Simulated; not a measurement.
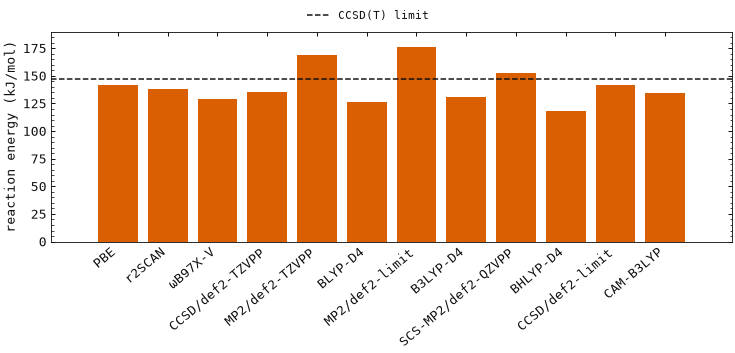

Electronic reaction energy of SiH₂O₂F₂ (O[Si](O)(F)F) + SiH₃ ([SiH3]) [doublet] → SiHO₂F₂ ([O][Si](O)(F)F) [doublet] + SiH₄ ([SiH4]) (SMILES in brackets) at several levels (functionals in def2-TZVPP unless a basis is named), isolated molecules at PBE0-D4 triple-zeta geometries, minima by their frequencies, no zero-point or thermal terms. The line is frozen-core CCSD(T) at the basis limit (MP2 extrapolated from triple and quadruple zeta, plus CCSD(T) less MP2 in a smaller set). No dispersion term is added to PBE, r2SCAN and CAM-B3LYP. The distance of CCSD/def2-TZVPP, MP2/def2-TZVPP and SCS-MP2/def2-QZVPP to the limit includes basis error. The limit lies 6.8 kJ/mol from CCSD(T)/def2-TZVPP, so the line itself is uncertain by a part of that.

> Which level comes closest to the line (CCSD(T) limit), and which misses most?

Closest PBE (142.0 kJ/mol), against 146.8 kJ/mol; farthest MP2/def2-limit (175.8 kJ/mol).

> What range do the values span, the line included?

From 117.8 kJ/mol (BHLYP-D4) to 175.8 kJ/mol (MP2/def2-limit).
